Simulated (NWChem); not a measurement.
Run report: SiNH$_{3}$, geometry relaxation (part 1 of 4)

System: SiNH$_{3}$, multiplicity 3, SMILES [N][SiH3].
Method: r2SCAN/STO-3G, UKS, dispersion D3(BJ) (NWChem 7.3.0).

The atoms were displaced at random from an optimised geometry.

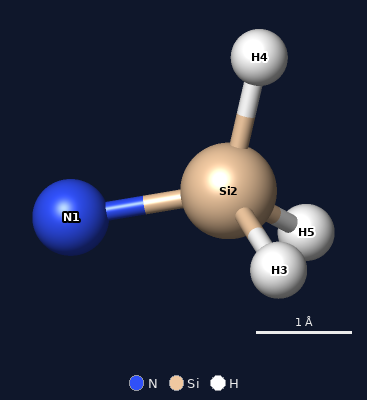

Figure 1. The structure as given in the input (ball-and-stick view, seen at a tilt; atoms are numbered from 1 in the order of the input).

**Results in brief**

- outcome: converged
- total energy: −341.821805 hartree
- dispersion energy: −0.000594 hartree
- largest force: 0.003 eV/Å
- ⟨S²⟩: 2.011
- hardware: 1 thread of AMD EPYC (Zen 3), 24 GiB of memory available, shared host
- wall time: 11 s
- peak memory: 0.12 GiB

**The input**
```
start h3nsi
memory stack 880 mb heap 220 mb global 1100 mb
charge 0

geometry noautosym
   load format xyz h3nsi.xyz
end

basis "ao basis"
   * library STO-3G
end

dft
   xc r2scan
   mult 3
   disp vdw 4
   grid medium
   convergence energy 1e-08
   iterations 100
   print low
end

driver
   maxiter 30
   xyz h3nsi
end

task dft optimize
```

**File h3nsi.xyz**
```
5

N     -1.597360     0.315066     0.551668
Si     0.009602     0.045530     0.081403
H      0.047195    -0.272213    -1.501592
H      0.606305    -1.159716     0.698854
H      0.869029     1.102525     0.200546
```

Launched with:
```bash
nwchem h3nsi.nw > h3nsi.out
```

**The program's output**
```
Northwest Computational Chemistry Package (NWChem) 7.3.0
             --------------------------------------------------------

           Job information
           ---------------

    nwchem branch   = 7.3.0
    use scalapack   = T
    input           = h3nsi.nw
    prefix          = h3nsi.
    data base       = ./h3nsi.db
    status          = startup
    nproc           =        1

           Memory information
           ------------------

    heap     =     28835840 doubles =      220.0 Mbytes
    stack    =    115343357 doubles =      880.0 Mbytes
    global   =    144179200 doubles =     1100.0 Mbytes (distinct from heap & stack)
    total    =    288358397 doubles =     2200.0 Mbytes
    verify   = yes
    hardfail = no

           Directory information
           ---------------------

  0 permanent = .
  0 scratch   = .

                                NWChem Input Module
                                -------------------

 Scaling coordinates for geometry "geometry" by  1.889725989
 (inverse scale =  0.529177249)

          ------
          auto-z
          ------
  Looking for out-of-plane bends
  no constraints, skipping    0.0000000000000000
  no constraints, skipping    0.0000000000000000

                             Geometry "geometry" -> ""
                             -------------------------

 Output coordinates in angstroms (scale by  1.889725989 to convert to a.u.)

  No.       Tag          Charge          X              Y              Z
 ---- ---------------- ---------- -------------- -------------- --------------
    1 N                    7.0000    -1.20050321     0.21033775     0.36837108
    2 Si                  14.0000     0.40645879    -0.05919825    -0.10189392
    3 H                    1.0000     0.44405179    -0.37694125    -1.68488892
    4 H                    1.0000     1.00316179    -1.26444425     0.51555708
    5 H                    1.0000     1.26588579     0.99779675     0.01724908

      Atomic Mass
      -----------

      N                 14.003070
      Si                27.976930
      H                  1.007825

 Effective nuclear repulsion energy (a.u.)      50.4474366217

            Nuclear Dipole moment (a.u.)
            ----------------------------
        X                 Y               Z
 ---------------- ---------------- ----------------
    -0.0000000000    -0.0000000000    -0.0000000000

                                Z-matrix (autoz)
                                --------

 Units are Angstrom for bonds and degrees for angles

      Type          Name      I     J     K     L     M      Value
      ----------- --------  ----- ----- ----- ----- ----- ----------
    1 Stretch                  1     2                       1.69591
    2 Stretch                  2     3                       1.61501
    3 Stretch                  2     4                       1.47984
    4 Stretch                  2     5                       1.36750
    5 Bend                     1     2     3               108.97296
    6 Bend                     1     2     4               113.31688
    7 Bend                     1     2     5               116.64741
    8 Bend                     3     2     4               103.84812
    9 Bend                     3     2     5               102.87593
   10 Bend                     4     2     5               109.86190

            XYZ format geometry
            -------------------
     5
 geometry
 N                    -1.20050321     0.21033775     0.36837108
 Si                    0.40645879    -0.05919825    -0.10189392
 H                     0.44405179    -0.37694125    -1.68488892
 H                     1.00316179    -1.26444425     0.51555708
 H                     1.26588579     0.99779675     0.01724908

 ==============================================================================
                                internuclear distances
 ------------------------------------------------------------------------------
       center one      |      center two      | atomic units |  angstroms
 ------------------------------------------------------------------------------
    2 Si               |   1 N                |     3.20481  |     1.69591
    4 H                |   2 Si               |     2.79649  |     1.47984
    5 H                |   2 Si               |     2.58419  |     1.36750
 ------------------------------------------------------------------------------
                         number of included internuclear distances:          3
 ==============================================================================

 ==============================================================================
                                 internuclear angles
 ------------------------------------------------------------------------------
        center 1       |       center 2       |       center 3       |  degrees
 ------------------------------------------------------------------------------
    1 N                |   2 Si               |   4 H                |   113.32
    1 N                |   2 Si               |   5 H                |   116.65
    4 H                |   2 Si               |   5 H                |   109.86
 ------------------------------------------------------------------------------
                            number of included internuclear angles:          3
 ==============================================================================

 Summary of "ao basis" -> "" (cartesian)
 ------------------------------------------------------------------------------
       Tag                 Description            Shells   Functions and Types
 ---------------- ------------------------------  ------  ---------------------
 *                           STO-3G                   on all atoms

                           NWChem Geometry Optimization
                           ----------------------------

  no constraints, skipping    0.0000000000000000
 maximum gradient threshold         (gmax) =   0.000450
 rms gradient threshold             (grms) =   0.000300
 maximum cartesian step threshold   (xmax) =   0.001800
 rms cartesian step threshold       (xrms) =   0.001200
 fixed trust radius                (trust) =   0.300000
 maximum step size to saddle      (sadstp) =   0.100000
 energy precision                  (eprec) =   5.0D-06
 maximum number of steps          (nptopt) =   30
 initial hessian option           (inhess) =    0
 line search option               (linopt) =    1
 hessian update option            (modupd) =    1
 saddle point option              (modsad) =    0
 initial eigen-mode to follow     (moddir) =    0
 initial variable to follow       (vardir) =    0
 follow first negative mode     (firstneg) =    T
 apply conjugacy                    (opcg) =    F
 source of zmatrix                         =   autoz

          -------------------
          Energy Minimization
          -------------------

 Names of Z-matrix variables
    1              2              3              4              5
    6              7              8              9             10

 Variables with the same non-blank name are constrained to be equal

 Using diagonal initial Hessian
 Scaling for Hessian diagonals: bonds = 1.00  angles = 0.25  torsions = 0.10

          --------
          Step   0
          --------

                         Geometry "geometry" -> "geometry"
                         ---------------------------------

 Output coordinates in angstroms (scale by  1.889725989 to convert to a.u.)

  No.       Tag          Charge          X              Y              Z
 ---- ---------------- ---------- -------------- -------------- --------------
    1 N                    7.0000    -1.20050321     0.21033775     0.36837108
    2 Si                  14.0000     0.40645879    -0.05919825    -0.10189392
    3 H                    1.0000     0.44405179    -0.37694125    -1.68488892
    4 H                    1.0000     1.00316179    -1.26444425     0.51555708
    5 H                    1.0000     1.26588579     0.99779675     0.01724908

      Atomic Mass
      -----------

      N                 14.003070
      Si                27.976930
      H                  1.007825

 Effective nuclear repulsion energy (a.u.)      50.4474366217

            Nuclear Dipole moment (a.u.)
            ----------------------------
        X                 Y               Z
 ---------------- ---------------- ----------------
    -0.0000000000    -0.0000000000    -0.0000000000

                                 NWChem DFT Module
                                 -----------------

                      Basis "ao basis" -> "ao basis" (cartesian)
                      -----
  [basis functions not shown]

 Summary of "ao basis" -> "ao basis" (cartesian)
 ------------------------------------------------------------------------------
       Tag                 Description            Shells   Functions and Types
 ---------------- ------------------------------  ------  ---------------------
 N                           STO-3G                  3        5   2s1p
 Si                          STO-3G                  5        9   3s2p
 H                           STO-3G                  1        1   1s

  Caching 1-el integrals
   Time after variat. SCF:      0.1
   Time prior to 1st pass:      0.1

           Memory utilization after 1st SCF pass:
           Heap Space remaining (MW):        0.00                  54
          Stack Space remaining (MW):      115.34           115343028

   convergence    iter        energy       DeltaE   RMS-Dens  Diis-err    time
 ---------------- ----- ----------------- --------- --------- ---------  ------
 d= 0,ls=0.0,diis     1   -341.7564599077 -3.92D+02  2.35D-02  2.47D-02     0.3
                                                     2.98D-02  4.88D-02
 d= 0,ls=0.0,diis     2   -341.7679637208 -1.15D-02  1.73D-02  3.27D-02     0.4
                                                     1.43D-02  2.01D-02
 d= 0,ls=0.0,diis     3   -341.7912992589 -2.33D-02  1.38D-03  2.41D-04     0.6
                                                     2.67D-03  6.59D-04
 d= 0,ls=0.0,diis     4   -341.7917249170 -4.26D-04  7.73D-04  4.50D-05     0.7
                                                     7.10D-04  3.69D-05
 d= 0,ls=0.0,diis     5   -341.7917670243 -4.21D-05  2.28D-04  5.45D-06     0.9
                                                     2.61D-04  5.73D-06
  Resetting Diis
 d= 0,ls=0.0,diis     6   -341.7917740094 -6.99D-06  5.41D-05  8.23D-08     1.0
                                                     5.67D-05  7.69D-08
 d= 0,ls=0.0,diis     7   -341.7917741861 -1.77D-07  1.73D-05  1.03D-08     1.2
                                                     1.36D-05  8.34D-09
 d= 0,ls=0.0,diis     8   -341.7917741985 -1.25D-08  5.64D-06  2.65D-09     1.3
                                                     7.02D-06  3.70D-09
 d= 0,ls=0.0,diis     9   -341.7917742029 -4.32D-09  4.85D-06  5.66D-10     1.5
                                                     2.63D-06  1.68D-10

         Total DFT energy =     -341.791774202868
      One electron energy =     -573.889018608633
           Coulomb energy =      210.626635515996
    Exchange-Corr. energy =      -28.976228626296
 Nuclear repulsion energy =       50.447436621732

    Dispersion correction =       -0.000599105667

 Numeric. integr. density =       24.000001468985

     Total iterative time =      1.4s

     --------------------------
     Expectation value of S2:
     --------------------------
      <S2> =      2.0092 (Exact =     2.0000)

                         DFT ENERGY GRADIENTS

    atom               coordinates                        gradient
                 x          y          z           x          y          z
   1 N      -2.268622   0.397481   0.696120    0.087876  -0.016527  -0.028397
   2 Si      0.768096  -0.111868  -0.192552   -0.072347   0.078467   0.093715
   3 H       0.839136  -0.712316  -3.183978    0.004999  -0.010587  -0.054783
   4 H       1.895701  -2.389453   0.974262    0.006720  -0.012091   0.000775
   5 H       2.392177   1.885562   0.032596   -0.027248  -0.039261  -0.011310

  no constraints, skipping    0.0000000000000000

@ ---- ---------------- -------- -------- -------- -------- -------- --------
@    0    -341.79177420  0.0D+00  0.09377  0.03815  0.00000  0.00000      1.8

                                Z-matrix (autoz)
                                --------

 Units are Angstrom for bonds and degrees for angles

      Type          Name      I     J     K     L     M      Value     Gradient
      ----------- --------  ----- ----- ----- ----- ----- ---------- ----------
    1 Stretch                  1     2                       1.69591   -0.09377
    2 Stretch                  2     3                       1.61501    0.05590
    3 Stretch                  2     4                       1.47984    0.01288
    4 Stretch                  2     5                       1.36750   -0.04846
    5 Bend                     1     2     3               108.97296   -0.00083
    6 Bend                     1     2     4               113.31688    0.00337
    7 Bend                     1     2     5               116.64741    0.00569
    8 Bend                     3     2     4               103.84812   -0.00529
    9 Bend                     3     2     5               102.87593   -0.00704
   10 Bend                     4     2     5               109.86190    0.00158

  no constraints, skipping    0.0000000000000000
  no constraints, skipping    0.0000000000000000
  no constraints, skipping    0.0000000000000000
  no constraints, skipping    0.0000000000000000
  no constraints, skipping    0.0000000000000000
  no constraints, skipping    0.0000000000000000
  no constraints, skipping    0.0000000000000000
  no constraints, skipping    0.0000000000000000
```
